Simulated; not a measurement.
# Fe(100) / 3 layers MgO / Al(100): current against voltage, part 2 of 3

Aim: the current through Fe(100) / 3 layers MgO / Al(100) against voltage, with the density solved under bias.

unnamed code; plane-wave DFT, PBE+D3(BJ), PAW files, collinear spin; relaxation of a short slab with its lowest layers held; PAW set soft_1 (the session's first sound run).

So far. Step 2 (Relaxing the junction's middle): The largest force component on a free atom ends at 0.020 eV/Å, under the tolerance of 0.03, after 13 steps.

## 3. Current against voltage

This step: plane-wave DFT, PBE, PAW files, collinear spin; density and current solved under bias between two reservoirs (Landauer), middle relaxed in a short slab, bulk layers laid on; PAW set soft_1.

System of this step: Fe(100) / 3 layers MgO / Al(100). The cell holds 34 atoms: 16 Fe, 3 O, 3 Mg and 12 Al. Its edges and angles: a = 2.866 Å, b = 2.866 Å, c = 66.953 Å, α = 90.0°, β = 90.0°, γ = 90.0°. It derives from MgO and Al and Fe. Regions: left lead, 16 atoms (16 Fe); barrier, 6 atoms (3 O and 3 Mg); right lead, 12 atoms (12 Al). Vacuum lies along c.

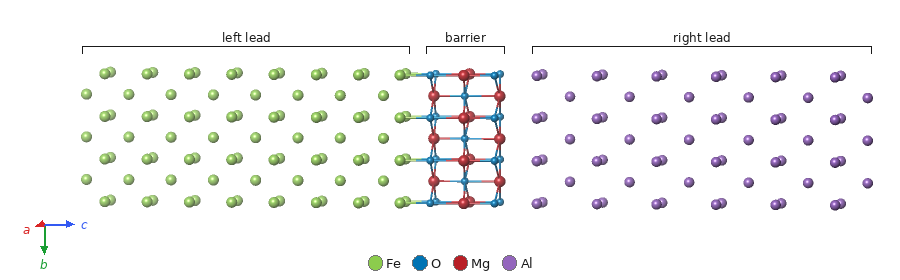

The cell of this step (iron green, oxygen blue, magnesium red, aluminium purple). 1×3×1 cells are drawn. Some periodic images of atoms are drawn too.

Contents of input.yaml:

```yaml
crystal:
  lattice:
    - [2.8665, 0.0, 0.0]
    - [0.0, 2.8665, 0.0]
    - [0.0, 0.0, 66.952670376]
  atoms:
    - { symbol: Fe, position: [0.5, 0.5, 0.1045514684], spin: 3.0 }
    - { symbol: Fe, position: [0.0, 0.0, 0.1259583815], spin: 3.0 }
    - { symbol: Fe, position: [0.5, 0.5, 0.1473652947], spin: 3.0 }
    - { symbol: Fe, position: [0.0, 0.0, 0.1687722078], spin: 3.0 }
    - { symbol: Fe, position: [0.5, 0.5, 0.190179121], spin: 3.0 }
    - { symbol: Fe, position: [0.0, 0.0, 0.2115860341], spin: 3.0 }
    - { symbol: Fe, position: [0.5, 0.5, 0.2329929473], spin: 3.0 }
    - { symbol: Fe, position: [0.0, 0.0, 0.2543998604], spin: 3.0 }
    - { symbol: Fe, position: [0.5, 0.5, 0.2758067736], spin: 3.0 }
    - { symbol: Fe, position: [0.0, 0.0, 0.2972136867], spin: 3.0 }
    - { symbol: Fe, position: [0.5, 0.5, 0.3186205999], spin: 3.0 }
    - { symbol: Fe, position: [0.0, 0.0, 0.340027513], spin: 3.0 }
    - { symbol: Fe, position: [0.5, 0.5, 0.3614344262], spin: 3.0 }
    - { symbol: Fe, position: [0.0, 0.0, 0.3828413394], spin: 3.0 }
    - { symbol: Fe, position: [0.5, 0.5, 0.4051737765], spin: 3.0 }
    - { symbol: Fe, position: [0.0, 0.0, 0.4247887237], spin: 3.0 }
    - { symbol: O, position: [0.0, 0.0, 0.4553677396] }
    - { symbol: Mg, position: [0.5, 0.5, 0.456295886] }
    - { symbol: O, position: [0.5, 0.5, 0.4874911057] }
    - { symbol: Mg, position: [0.0, 0.0, 0.4894384689] }
    - { symbol: O, position: [0.0, 0.0, 0.5204271195] }
    - { symbol: Mg, position: [0.5, 0.5, 0.5229606124] }
    - { symbol: Al, position: [0.0, 0.0, 0.5633257234] }
    - { symbol: Al, position: [0.5, 0.5, 0.5940229769] }
    - { symbol: Al, position: [0.0, 0.0, 0.6241655324] }
    - { symbol: Al, position: [0.5, 0.5, 0.6543080878] }
    - { symbol: Al, position: [0.0, 0.0, 0.6844506433] }
    - { symbol: Al, position: [0.5, 0.5, 0.7145931988] }
    - { symbol: Al, position: [0.0, 0.0, 0.7447357543] }
    - { symbol: Al, position: [0.5, 0.5, 0.7748783097] }
    - { symbol: Al, position: [0.0, 0.0, 0.8050208652] }
    - { symbol: Al, position: [0.5, 0.5, 0.8351634207] }
    - { symbol: Al, position: [0.0, 0.0, 0.8653059761] }
    - { symbol: Al, position: [0.5, 0.5, 0.8954485316] }
magnetization:
  spin_polarized: true
kpoints:
  mp_grid: { grid: [7, 7, 1] }
hamiltonian:
  xc: pbe
  pseudopotentials: { kind: paw, paw: { folder: soft_1 } }
scf:
  occupations: { method: fermi_dirac, width: 0.1 }
  max_iter: 80
output:
  current_voltage:
    leads: [[5, 7], [28, 30]]
    bias: [0.5, -0.5, 1.0, -1.0]
    kmesh: [20, 20]
    de: 0.036
    electrode_ends: [15, 22]
  write_potential: true
  write_density: true
  volumetric_format: npy
  elf: true
```

The run is started by

```console
dft run input.yaml --threads 4 --pin off --max-ram 15360MiB --backend cpu --events-out ev --progress --plain --runs-dir out
```

Numbers of over 12 decimals in the logs are rounded to 6 here.

What it wrote:

```text
[...]
Crystal: 34 atoms, lattice volume = 550.138 Å³
Basis set: ecut = 420 eV, 10747 PW (Γ)
Bands: 233, of which v1, the nominal top of the filled ones, is band 170 counted from 1 (169 counted from 0)
Symmetry: 8 space group operations
[...]
k-points: 10 of 49
[...]
Starting moments: Σ|m| = 48 μB on 16 of 34 sites
[...]
SCF iter   1: F=—  HF=-85618.540920 eV  |F-HF|=—  |Δ(HF+E_count)|=         —  Δρ=5.02e-2 (↑5.02e-2 ↓4.25e-2)  dr2=5.40e2  dr2_m=4.36e0  M=38.464 μB ∫|m|=39.010 μB  β_m=0.30  ethr=3.10e-3  ⟨swp⟩=7.5  Hψ=20164  notcnv=0  defer=185
[...]
SCF iter  18: F=-85616.749953 eV  HF=-85616.749953 eV  |F-HF|=7.93e-8  |Δ(HF+E_count)|=   1.99e-9  Δρ=1.07e-6 (↑3.40e-7 ↓1.07e-6)  dr2=8.36e-8  dr2_m=1.59e-9  M=37.757 μB ∫|m|=39.703 μB  ethr=8.25e-12  ⟨swp⟩=14.7  Hψ=24723  notcnv=0
SCF 1 converged in 18 iterations: F = -85616.749953 eV  dr2 = 8.36e-8
[...]
bias +0 V, iteration  1: dr2 5.97e-1 eV, mean Fermi level 9.2975 eV
bias +0 V, iteration  2: dr2 3.27e-1 eV, mean Fermi level 9.2973 eV
bias +0 V, iteration  3: dr2 1.67e-3 eV, mean Fermi level 9.2904 eV
bias +0 V, iteration  4: dr2 6.14e-4 eV, mean Fermi level 9.2932 eV
bias +0 V, iteration  5: dr2 1.73e-3 eV, mean Fermi level 9.2922 eV
bias +0 V, iteration  6: dr2 5.46e-4 eV, mean Fermi level 9.2924 eV
bias +0 V, iteration  7: dr2 1.28e-4 eV, mean Fermi level 9.2925 eV
bias +0 V, iteration  8: dr2 3.40e-5 eV, mean Fermi level 9.2924 eV
bias +0 V, iteration  9: dr2 1.50e-4 eV, mean Fermi level 9.2923 eV
bias +0 V, iteration 10: dr2 5.08e-5 eV, mean Fermi level 9.2924 eV
bias +0 V, iteration 11: dr2 1.48e-5 eV, mean Fermi level 9.2923 eV
bias +0 V, iteration 12: dr2 2.61e-6 eV, mean Fermi level 9.2924 eV
bias +0 V, iteration 13: dr2 1.23e-6 eV, mean Fermi level 9.2924 eV
bias +0 V, iteration 14: dr2 2.36e-7 eV, mean Fermi level 9.2924 eV
bias +0 V, iteration 15: dr2 3.53e-7 eV, mean Fermi level 9.2924 eV
bias +0 V, iteration 16: dr2 2.05e-7 eV, mean Fermi level 9.2924 eV
bias +0 V, iteration 17: dr2 4.90e-8 eV, mean Fermi level 9.2924 eV
bias +0.5 V, iteration  1: dr2 2.34e2 eV, mean Fermi level 9.1400 eV
bias +0.5 V, iteration  2: dr2 3.38e1 eV, mean Fermi level 9.2330 eV
bias +0.5 V, iteration  3: dr2 5.51e-2 eV, mean Fermi level 9.2961 eV
bias +0.5 V, iteration  4: dr2 1.23e-1 eV, mean Fermi level 9.2943 eV
bias +0.5 V, iteration  5: dr2 6.03e-2 eV, mean Fermi level 9.3111 eV
bias +0.5 V, iteration  6: dr2 1.02e-2 eV, mean Fermi level 9.2946 eV
bias +0.5 V, iteration  7: dr2 9.49e-4 eV, mean Fermi level 9.2982 eV
bias +0.5 V, iteration  8: dr2 8.09e-4 eV, mean Fermi level 9.2967 eV
bias +0.5 V, iteration  9: dr2 1.06e-3 eV, mean Fermi level 9.2961 eV
bias +0.5 V, iteration 10: dr2 3.19e-4 eV, mean Fermi level 9.2963 eV
bias +0.5 V, iteration 11: dr2 1.01e-4 eV, mean Fermi level 9.2965 eV
bias +0.5 V, iteration 12: dr2 2.55e-5 eV, mean Fermi level 9.2965 eV
bias +0.5 V, iteration 13: dr2 4.58e-6 eV, mean Fermi level 9.2966 eV
bias +0.5 V, iteration 14: dr2 2.03e-6 eV, mean Fermi level 9.2965 eV
bias +0.5 V, iteration 15: dr2 9.30e-7 eV, mean Fermi level 9.2965 eV
bias +0.5 V, iteration 16: dr2 4.57e-7 eV, mean Fermi level 9.2965 eV
bias +0.5 V, iteration 17: dr2 4.20e-7 eV, mean Fermi level 9.2965 eV
bias +0.5 V, iteration 18: dr2 1.46e-7 eV, mean Fermi level 9.2965 eV
bias +0.5 V, iteration 19: dr2 8.07e-9 eV, mean Fermi level 9.2965 eV
bias -0.5 V, iteration  1: dr2 1.27e-2 eV, mean Fermi level 9.2895 eV
bias -0.5 V, iteration  2: dr2 7.30e-4 eV, mean Fermi level 9.2879 eV
bias -0.5 V, iteration  3: dr2 4.46e-4 eV, mean Fermi level 9.2879 eV
bias -0.5 V, iteration  4: dr2 4.25e-5 eV, mean Fermi level 9.2885 eV
[...]
bias -1 V, iteration  5: dr2 2.40e-4 eV, mean Fermi level 9.2838 eV
bias -1 V, iteration  6: dr2 2.78e-4 eV, mean Fermi level 9.2845 eV
bias -1 V, iteration  7: dr2 2.17e-4 eV, mean Fermi level 9.2845 eV
bias -1 V, iteration  8: dr2 6.40e-5 eV, mean Fermi level 9.2845 eV
bias -1 V, iteration  9: dr2 9.42e-6 eV, mean Fermi level 9.2842 eV
bias -1 V, iteration 10: dr2 3.23e-6 eV, mean Fermi level 9.2843 eV
bias -1 V, iteration 11: dr2 6.92e-6 eV, mean Fermi level 9.2843 eV
bias -1 V, iteration 12: dr2 4.32e-6 eV, mean Fermi level 9.2843 eV
bias -1 V, iteration 13: dr2 1.55e-6 eV, mean Fermi level 9.2843 eV
bias -1 V, iteration 14: dr2 3.08e-7 eV, mean Fermi level 9.2843 eV
bias -1 V, iteration 15: dr2 2.65e-7 eV, mean Fermi level 9.2843 eV
bias -1 V, iteration 16: dr2 3.90e-8 eV, mean Fermi level 9.2843 eV
transmission: 568 of 5676 steps passed
transmission: 1139 of 5676 steps passed
[...]
transmission: 5808 of 5808 steps passed
[...]
SCF converged after 18 iterations
Magnetization: 37.7568 μB (188.8784 up, 151.1216 down)
Absolute magnetization: 39.7041 μB (∫|ρ↑−ρ↓|, with the PAW one-centre terms)
[...]
Per-site moments (μB) at R_I (Å): [(2.984131, 1.024015), (2.415257, 1.024015), (2.413350, 1.024015), (2.292286, 1.024015), (2.297962, 1.024015), (2.274575, 1.024015), (2.280947, 1.024015), (2.267435, 1.024015), (2.277941, 1.024015), (2.270807, 1.024015), (2.288349, 1.024015), (2.280137, 1.024015), (2.310460, 1.024016), (2.447148, 1.024016), (2.415391, 0.996262), (2.596294, 0.844531), (0.039423, 0.836498), (-0.0030279 [...]
Free energy (F): -85616.749953 eV
[...]
Internal energy: -85616.028983 eV  (E = F + TS)
E sigma→0 (E₀):  -85616.389468 eV
Entropy (-TS):   -0.720970 eV (-21.205 meV/atom)
Fermi energy:    9.295935 eV
[...]
--- Band table (eV; the first three rows and the last of 20) ---
  k-point 0 ↑: bands = [... 166 lower, 8.2536, 8.2911, 8.2911, 8.3110, 8.4033, 8.4508, 8.5375, 8.5821, ... 59 higher]
  k-point 1 ↑: bands = [... 166 lower, 8.2143, 8.2487, 8.2679, 8.3102, 8.3607, 8.4230, 8.4547, 8.4724, ... 59 higher]
  k-point 2 ↑: bands = [... 166 lower, 8.0821, 8.1493, 8.1526, 8.1932, 8.1989, 8.2015, 8.2154, 8.2917, ... 59 higher]
  k-point 9 ↓: bands = [... 166 lower, 10.7331, 10.7500, 10.7573, 10.7641, 10.8319, 10.8805, 10.9251, 10.9354, ... 59 higher]
--- Current–voltage curve ---
  leads      : [5, 7] from 7.00 to 25.63 and [28, 30] from 39.77 to 59.95 Å, reservoirs outside 18.86 and 47.11
  electrodes : end at 28.44 and 37.72 Å
  density    : 279 bands, filled at a thermal energy of 1.000e-1 eV; current at 300 K
  bias (V)   current (A)   every other point   every other energy   edges, levels   drop (V)   electrons moved   misfit (meV)   iterations
        +0      0.0000e0            0.0000e0             0.0000e0        0.0000e0     +0.000            0.00e0           48.3   17
      +0.5     6.2459e-8           6.1507e-8            6.2490e-8       1.6178e-9     +0.496           3.44e-3           48.9   19
      -0.5    -6.5406e-8          -6.7774e-8           -6.5492e-8      2.8100e-10     -0.500          -3.49e-3           48.4   14
        +1     1.2070e-7           1.1788e-7            1.2029e-7       1.5379e-8     +0.992           6.85e-3           49.8   12
        -1    -1.2884e-7          -1.2749e-7           -1.2889e-7      2.5074e-10     -0.999          -7.02e-3           48.1   16
  At 0 V the conductance is 1.3213e-7 S, 1.6080e12 S/m².
```

Wall time 72 min (4 threads of Arm Neoverse V1, shared host); peak memory 5.4 GiB.

The column dr2 measures how far the density is from self-consistency, as an energy; F and HF (Harris–Foulkes) agree once it is small.

Numbers from this step:

* free energy: -85616.7500 eV
* energy at zero smearing: -85616.3895 eV
* Fermi energy: 9.296 eV
* magnetization: 37.76 μB
* absolute magnetization: 39.70 μB
* conductance at 0 V: 1.61e12 S/m²
* conductance at 0 V per cell: 0.001705 G₀
* current at 0.5 V: 6.25e-8 A
* voltage drop at 0.5 V: 0.4957 V
* current at -0.5 V: -6.54e-8 A
* voltage drop at -0.5 V: -0.4997 V
* current at 1 V: 1.21e-7 A
* voltage drop at 1 V: 0.9918 V
* current at -1 V: -1.29e-7 A
* voltage drop at -1 V: -0.9994 V
* cell area: 8.217 Å²

Cell area 8.217 Å². Table of current through one cell by bias:

```
bias (V)  I (nA)  current ampere up (nA)  current_ampere down (nA)
  -1.000    -129                    -120                     -9.12
  -0.500   -65.4                   -59.9                     -5.48
   0.000       0                       0                         0
   0.500    62.5                    55.0                      7.45
   1.000     121                     103                      17.4
```

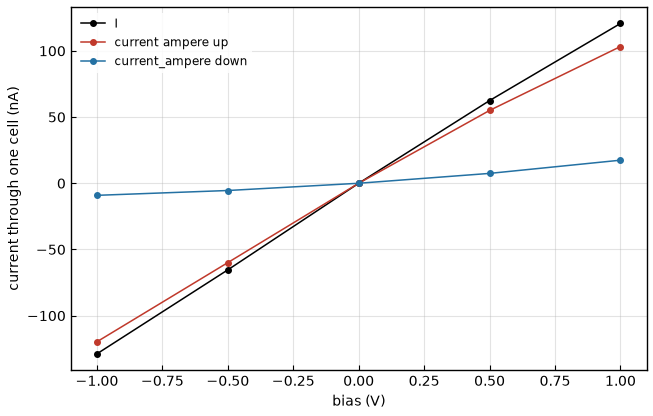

Current through one cell, plotted against bias.

Curves for up to five of the biases; the window between the two Fermi levels is ±V/2. Table of transmission per spin, zone mean, spin up by energy, zero at the mean Fermi level; read off at these points:

| energy (eV) | 0 V | 0.5 V | -0.5 V | 1 V | -1 V |
| --- | --- | --- | --- | --- | --- |
| -0.60 | - | - | - | 0.00123 | 0.00147 |
| -0.40 | - | 0.00179 | 0.00218 | 0.00157 | 0.00181 |
| -0.20 | 0.00254 | 0.00221 | 0.00247 | 0.00188 | 0.00252 |
| 0.00 | 0.00290 | 0.00284 | 0.00320 | 0.00251 | 0.00327 |
| 0.04 | 0.00294 | 0.0145 | 0.00330 | 0.00256 | 0.00320 |
| 0.07 | 0.00296 | 0.00490 | 0.00353 | 0.00274 | 0.00326 |
| 0.20 | 0.00326 | 0.00335 | 0.00361 | 0.00317 | 0.00362 |
| 0.40 | - | 0.00448 | 0.00416 | 0.00388 | 0.00443 |
| 0.60 | - | - | - | 0.00393 | 0.00452 |
| 0.76 | - | - | - | 0.00605 | 0.00499 |

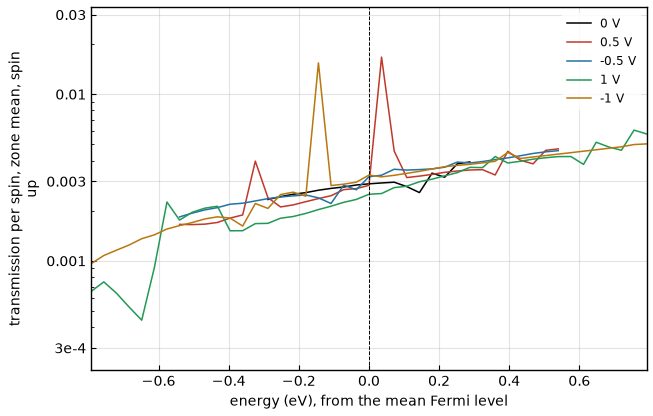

Transmission per spin, zone mean, spin up, plotted against energy.

Curves for up to five of the biases; the window between the two Fermi levels is ±V/2. The transmission per spin, zone mean, spin down by energy, zero at the mean Fermi level; read off at these points:

| energy (eV) | 0 V | 0.5 V | -0.5 V | 1 V | -1 V |
| --- | --- | --- | --- | --- | --- |
| -0.76 | - | - | - | 0.00194 | 3.5e-4 |
| -0.70 | - | - | - | 6.9e-4 | 3.1e-4 |
| -0.60 | - | - | - | 3.1e-4 | 3.5e-4 |
| -0.50 | - | 5.6e-4 | 3.2e-4 | 3.5e-4 | 7.0e-4 |
| -0.40 | - | 6.2e-4 | 3.1e-4 | 2.5e-4 | 4.5e-4 |
| -0.30 | - | 7.8e-4 | 3.6e-4 | 4.6e-4 | 8.6e-5 |
| -0.20 | 2.9e-4 | 4.3e-4 | 4.5e-4 | 6.2e-4 | 5.6e-5 |
| -0.10 | 3.0e-4 | 4.0e-4 | 0.00152 | 6.3e-4 | 4.6e-5 |
| 0.00 | 4.9e-4 | 3.1e-4 | 8.0e-5 | 5.0e-4 | 4.8e-5 |
| 0.04 | 4.0e-4 | 0.00507 | 6.3e-5 | 4.6e-4 | 5.5e-5 |
| 0.07 | 0.00168 | 3.5e-4 | 6.3e-5 | 4.5e-4 | 7.1e-5 |
| 0.10 | 5.4e-4 | 3.0e-4 | 6.1e-5 | 4.6e-4 | 7.9e-5 |
| 0.14 | 5.9e-4 | 3.1e-4 | 5.8e-5 | 4.2e-4 | 8.7e-5 |
| 0.20 | 9.4e-5 | 3.3e-4 | 5.4e-5 | 3.4e-4 | 1.0e-4 |
| 0.30 | - | 5.9e-4 | 7.0e-5 | 3.0e-4 | 1.2e-4 |
| 0.40 | - | 8.3e-4 | 1.0e-4 | 3.3e-4 | 2.0e-4 |
| 0.50 | - | 8.3e-5 | 1.2e-4 | 8.1e-4 | 1.7e-4 |
| 0.60 | - | - | - | 0.00210 | 1.9e-4 |
| 0.70 | - | - | - | 1.0e-4 | 2.3e-4 |

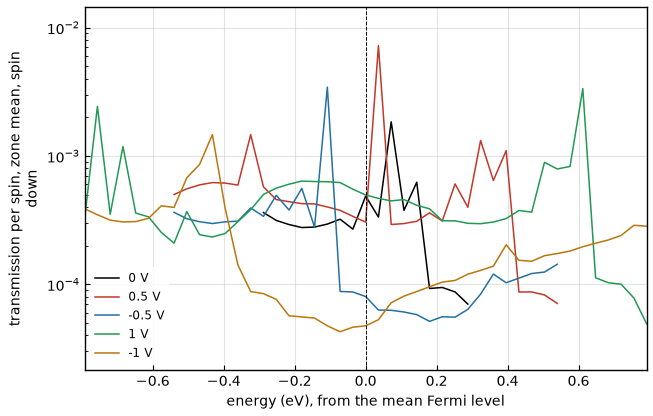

Transmission per spin, zone mean, spin down, plotted against energy.

[end of part 2 of 3]

[Logs are printed without paths, hosts, clocks, repeated set-up lines and the standing remarks that a program may print on its own settings, such as how far it seeks lower states.]

[Hosts, paths, dates, database ids (printed as entryN), source tags and the programs' standing remarks are cut or masked in the printed files.]
